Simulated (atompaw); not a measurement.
**Zn: generating and testing a PAW (atompaw) potential**

Do these settings give a usable potential? It is generated, then checked for scattering, ghosts and hardness.

The numbers are computed with atompaw 4.2.0.5 (PBE, scalar-relativistic, spin-unpolarised reference atom).

## (1) The design

Typed settings, in words:

| Property | Result |
| --- | --- |
| element | zinc (Zn, Z = 30) |
| type | PAW |
| frozen core | [Ar] |
| valence charge | 12 |
| reference configuration | 3d10 4s1.5 4p0.5 |
| partial waves | 4s (bound): rc 2.05 bohr; 4s channel at 0.05 Ry: rc 3.00 bohr; 4p (bound): rc 3.00 bohr; 4p channel at 0.4 Ry: rc 3.00 bohr; 3d (bound): rc 0.80 bohr; 3d channel at 2.3 Ry: rc 0.80 bohr |
| local potential | bessel scheme, radius 2.75 bohr |
| core correction | smooth core density matched at 1.60 bohr |
| augmentation charge | besselshape compensation charge, radius 2.40 bohr; PAW radius 3.00 bohr; waves and projectors: custom rrkj vanderbiltortho |

The nodes and maxima of the atom's own shells, from an earlier all-electron run, set the scale for the radii.

All-electron outer shells of the reference configuration (PBE, scalar-relativistic, ld1.x):

| shell | level (eV) | outermost node (bohr) | outermost maximum (bohr) |
| --- | --- | --- | --- |
| 3s | -130.43 | 0.28 | 0.59 |
| 3p | -84.60 | 0.25 | 0.59 |
| 3d | -11.31 | – | 0.57 |
| 4s | -6.75 | 0.85 | 2.06 |
| 4p | -1.66 | 0.92 | 2.96 |

## (2) Generating the potential

The input, Zn.input:

```
Zn 30
GGA-PBE scalarrelativistic loggrid 1500 logderivrange -3 5 201
4 4 3 0 0 0
4 0 1.5
4 1 0.5
0 0 0
c
c
c
v
c
c
v
v
2
3.00 2.40 2.75 1.60
y
0.05
n
y
0.4
n
y
2.3
n
custom rrkj vanderbiltortho besselshape
bessel
2.05
3.00
3.00
3.00
0.80
0.80
PWSCFOUT
UPFDX 0.0125d0 UPFXMIN -7.d0 UPFZMESH 30.d0
END
```

Started as:

```bash
$ atompaw < Zn.input > Zn.log
```

What the program wrote to the file Zn (summary file):

```text
 Completed calculations for Zn (AE)

 Exchange-correlation type: GGA, Perdew-Burke-Ernzerhof

 Radial integration grid is logarithmic 
 r0 =   2.7940573E-04 h =   8.3821719E-03   n =      1500 rmax =   8.0000000E+01

 Scalar relativistic calculation

 AEatom converged in  45 iterations
   nz     =  30.00
   delta  =       7.934648405394E-17

 All Electron Orbital energies:         
  n  l      occupancy      energy
  1  0      2.0000000E+00 -7.0021688E+02
  2  0      2.0000000E+00 -8.5219409E+01
  3  0      2.0000000E+00 -9.5861158E+00
  4  0      1.5000000E+00 -4.9628247E-01
  2  1      6.0000000E+00 -7.3878579E+01
  3  1      6.0000000E+00 -6.2179485E+00
  4  1      5.0000000E-01 -1.2193733E-01
  3  2      1.0000000E+01 -8.3159304E-01

 Total energy
   Total                    :    -3591.85478239077202

 ---
 Completed calculations for Zn (SC)

 Exchange-correlation type: GGA, Perdew-Burke-Ernzerhof

 Radial integration grid is logarithmic 
 r0 =   2.7940573E-04 h =   8.3821719E-03   n =      1500 rmax =   8.0000000E+01

 Scalar relativistic calculation

 SCatom converged in   2 iterations
   nz     =  30.00
   delta  =       8.487167005559E-17

 Valence Electron Orbital energies:         
  n  l      occupancy      energy
   4  0      1.5000000E+00 -4.9628247E-01
   4  1      5.0000000E-01 -1.2193733E-01
   3  2      1.0000000E+01 -8.3159304E-01

 Total energy
   Total                    :    -3591.85478238671203
   Valence                  :     -243.57750534816449

 PAW parameters: 
       lmax =            2
         rc =    3.0177403361801325     
        irc =         1109
   rc_shape =    2.4064825555216163     
    rc_vloc =    2.7519107375815341     
    rc_core =    1.6092438276243568     
   Vloc: truncated form - Vps(r)=A.sin(qr)/r for r<rc
   Projector type: RRKJ pseudization + Vanderbilt ortho.
   Bessel compensation charge shape zeroed at   2.4065E+00

 Number of basis functions     6
 No.   n  nodes  l      Energy         Cp coeff         Occ
  1    4    3    0   -0.4962825E+00 -0.2897040E+02  0.1500000E+01
  2  999    4    0    0.5000000E-01 -0.7452220E-01  0.0000000E+00
  3    4    2    1   -0.1219373E+00 -0.9054310E+03  0.5000000E+00
  4  999    3    1    0.4000000E+00 -0.9652738E+02  0.0000000E+00
  5    3    0    2   -0.8315930E+00 -0.3591947E+00  0.1000000E+02
  6  999    1    2    0.2300000E+01 -0.8497816E-01  0.0000000E+00

 Eigenvalues of overlap operator (in the basis of projectors):
    1        1.42732493E-04
    2        3.24391978E-01
    3        6.71332704E-01
    4        1.35161303E+00
    5        2.17155384E+01
    6        3.35021216E+02

 Orbital leakage outside PAW augmentation regions
   orb  is_core?  %out_of_sphere
   1 0    T           0.00
   2 0    T           0.00
   3 0    T           0.00
   4 0    F          29.28
   2 1    T          -0.00
   3 1    T           0.00
   4 1    F          67.48
   3 2    F           0.66

 Summary of PAW energies
   Total valence energy     :   -243.57597104481502
   Smooth energy            :    132.01797048291454
   One center               :   -375.59394152772956
   Smooth kinetic           :    138.83879053961400
   Vloc energy              :      7.91834971829065
   Smooth exch-corr         :    -16.91112198817578
   One-center xc            :   -126.03765405020928
```

Run time: 7.1 s. Hardware: 1 thread of Intel Xeon Platinum 8375C at 2.90GHz, shared host.

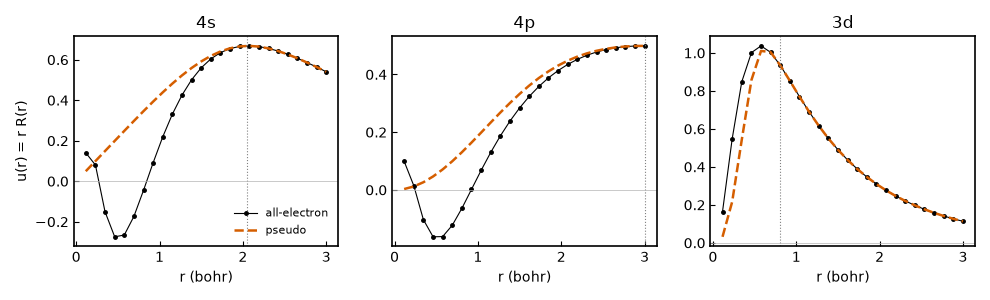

All-electron and pseudo partial waves (4s, 4p, 3d), with the matching radii dotted. The curves join 26 sampled radii, too few to resolve the innermost nodes.

## (3) Does it scatter like the atom?

Taken from the files of the generation run. The phase is arctan(r·u′/u) with u = r·R, unwrapped, with energies in Ry. A pole is an energy at which the radial function vanishes at the test radius. The pseudo phase is shifted by a multiple of π to meet the all-electron one at the reference energy. Levels narrower than the energy grid can be missing from the poles. The last column is the largest difference on the grid between −1 and +1 Ry.

| channel | radius (bohr) | reference (Ry) | poles AE | poles PS | window around the reference with phases within 0.05 rad (Ry) | largest difference near zero (rad) |
| --- | --- | --- | --- | --- | --- | --- |
| s | 3.02 | -0.50 | 0.20 | 0.20 | below 2.0 | 0.001 |
| p | 3.02 | -0.12 | 1.08 | 1.08 | the whole range | 0.000 |
| d | 3.02 | -0.83 | -0.80, 2.68 | -0.80, 2.68 | below 4.5 | 0.018 |

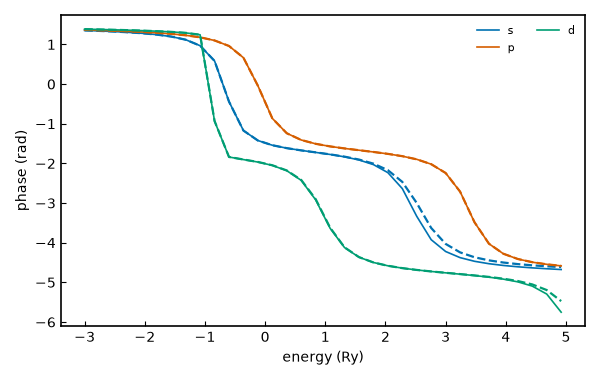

Phases by channel: all-electron solid, pseudo dashed.

## (4) Plane-wave convergence, by spherical Bessel functions

A separate test, outside the generator: the pseudo-atom's Hamiltonian at the reference potential is diagonalised in spherical Bessel functions j_l(qr) that vanish at 20 bohr, with q² up to the cutoff.

All-electron valence levels (Ry): 4s -0.4963, 4p -0.1219, 3d -0.8316. The lowest levels of each channel (Ry) by cutoff; the last column sums, over occupied levels, occupation times the distance from the level at 400 Ry. A positive value at high cutoff is not a bound level.

```tsv
cutoff (Ry)	s #1	p #1	d #1	f #1	Σ f·Δε (mRy)
8	-0.4960	-0.1219	0.0421	0.0954	8735.3
25	-0.4963	-0.1219	0.0416	0.0954	8729.6
50	-0.4963	-0.1219	0.0396	0.0954	8710.2
100	-0.4963	-0.1219	-0.6382	0.0954	1931.7
180	-0.4963	-0.1219	-0.8297	0.0954	16.9
230	-0.4963	-0.1219	-0.8304	0.0954	9.9
400	-0.4963	-0.1219	-0.8314	0.0954	0.0
```

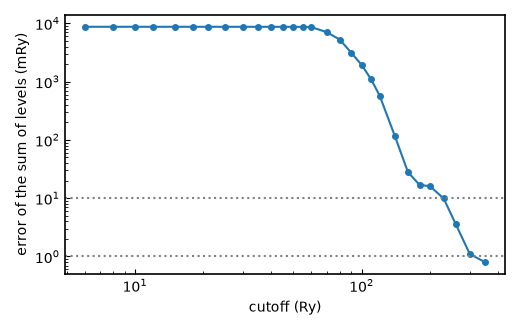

Occupation-weighted error of the valence levels against the cutoff; the dotted lines mark 10 and 1 mRy.

The sum stays within 10 mRy from 230 Ry and within 1 mRy only somewhere over 300 Ry. The sum leaves out empty levels, which can need more. Ghost test: no level below the all-electron spectrum of its channel (s, p, d, f tested).

## (5) Results

| quantity | value |
| --- | --- |
| cutoffs for 10 and 1 mRy, occupied levels | 230 Ry and over 300 Ry |
| bound ghosts | none found |
| largest phase difference near zero energy, channels read | 0.018 rad |
| lowest eigenvalue of the overlap (Bessel basis) | 0.005 (s) |
| share of valence orbitals outside the PAW sphere | 4s 29 %, 4p 67 %, 3d 1 % |
| UPF file | written |

The overlap operator is nearly singular (0.005). By its cutoff, 230 Ry for the looser tolerance, it is very hard. The tighter tolerance needs over 300 Ry, and converged work needs a cutoff nearer that. The slowest occupied level is 3d: taken alone it needs 230 Ry to come within 1 mRy, against 8 Ry for 4s. No bound ghost shows below the valence levels. Near zero energy the phases of the channels with partial waves agree within 0.018 rad.
